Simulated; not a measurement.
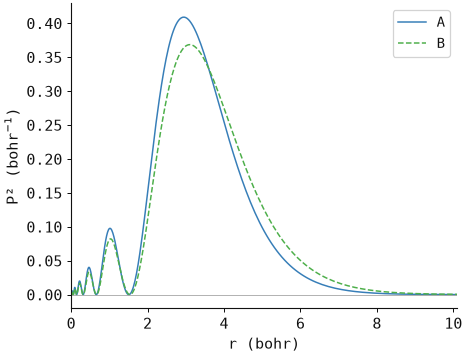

Two nuclei with the same 98 electrons, [Rn] 5f10 7s2 (5f5/2: 6, 5f7/2: 4), were computed: Es⁺; Z = 98.5 with 98 electrons. The calculation used the in-house radial solver at this level: Dirac Kohn-Sham, PBE, spin-unpolarised, spherical densities, finite nucleus.

The plot shows P² of the 7s orbital in both runs (large components where relativistic).

**Which curve belongs to which run?**

A is Es⁺ (⟨r⟩ = 3.35 bohr, eigenvalue −10.9 eV); B is Z = 98.5 with 98 electrons (⟨r⟩ = 3.61 bohr, eigenvalue −7.22 eV). The larger nuclear charge pulls the orbital in.

Two timed runs behind this took 0.22 s of wall time each, on one thread (processor not recorded).
